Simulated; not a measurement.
# NbI: one candidate structure

Aim: relax NbI from this start, hexagonal BN type (P6_3/mmc, No. 194), and see where it ends.

Program: an electronic-structure code. Level of theory: DFT PBE, scalar-relativistic, plane waves, PAW. These are calculated values, not measurements.

1 further run of the same task is left out (it didn't finish).

**1. The system as given**

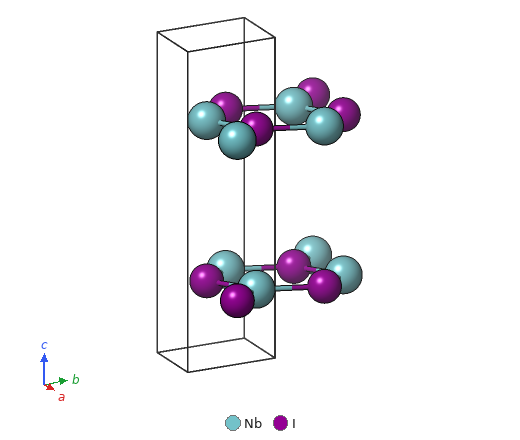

Start, viewed slightly off an axis; niobium teal, iodine purple. 2×2×1 cells are drawn.

As a file:

```cif
data_structure
_symmetry_space_group_name_H-M 'P6_3/mmc'
_symmetry_Int_Tables_number 194
_cell_length_a 4.0766
_cell_length_b 4.0766
_cell_length_c 10.8446
_cell_angle_alpha 90.000
_cell_angle_beta 90.000
_cell_angle_gamma 120.000
_cell_volume 156.07
loop_
_atom_site_label
_atom_site_type_symbol
_atom_site_symmetry_multiplicity
_atom_site_Wyckoff_symbol
_atom_site_fract_x
_atom_site_fract_y
_atom_site_fract_z
_atom_site_occupancy
Nb1 Nb 2 c 0.33333 0.66667 0.25000 1
I1 I 2 d 0.33333 0.66667 0.75000 1
```

This is candidate A: hexagonal BN type (P6_3/mmc, No. 194).

**2. Probe: one point at the start (candidate A)**

File input.yaml:

```yaml
crystal:
  lattice:
    - [4.0765535714, 0.0, 0.0]
    - [-2.0382767858, 3.5303989527, 0.0]
    - [0.0, 0.0, 10.844580117]
  atoms:
    - { symbol: Nb, position: [0.3333333333, 0.6666666667, 0.25] }
    - { symbol: Nb, position: [0.6666666667, 0.3333333333, 0.75] }
    - { symbol: I, position: [0.3333333333, 0.6666666667, 0.75] }
    - { symbol: I, position: [0.6666666667, 0.3333333333, 0.25] }
basis:
  ecutwfc: 420
kpoints:
  mp_grid: { grid: [6, 6, 2] }
hamiltonian:
  xc: pbe
scf:
  occupations: { method: gaussian, width: 0.1 }
  lower_state_search: "off"
output:
  forces: true
  stress: true
  eigenvalues: true
```

Launch:

```
$ dft run input.yaml --threads 1 --pin off --max-ram 2560MiB --backend cpu --events-out ev --progress --plain --runs-dir out
```

The program printed, shortened:

```text
[...]
SCF converged after 8 iterations
Free energy (F): -24118.588033 eV
[...]
E sigma→0 (E₀):  -24118.574773 eV
Entropy (-TS):   -0.026519 eV (-6.630 meV/atom)
Fermi energy:    7.551748 eV
[...]
--- Forces (eV/Å), atoms counted from 1 ---
  atom   1  Nb     0.00000000    -0.00000000     0.00000000
  atom   2  Nb     0.00000000     0.00000000     0.00000000
  atom   3  I     -0.00000000    -0.00000000     0.00000000
  atom   4  I     -0.00000000     0.00000000     0.00000000
[...]
--- Stress (GPa, compression-positive) ---
       39.505750       0.000000       0.000000
        0.000000      39.505750       0.000000
        0.000000       0.000000      -1.067203
  P = ⅓ Tr σ = 25.9814 GPa (259.814 kbar)
--- Band table (eV; the first three rows and the last of 14) ---
[...]
```

Run time: 5.5 s. Hardware: 1 thread of Arm Neoverse V1, shared host; peak memory 0.41 GiB.

The probe gives pressure 26.0 GPa, largest force 0.00 eV/Å, gap on this mesh none (metal). Stress or forces are large, so a loose relaxation on a coarse mesh comes first.

[end of part 1 of 3]
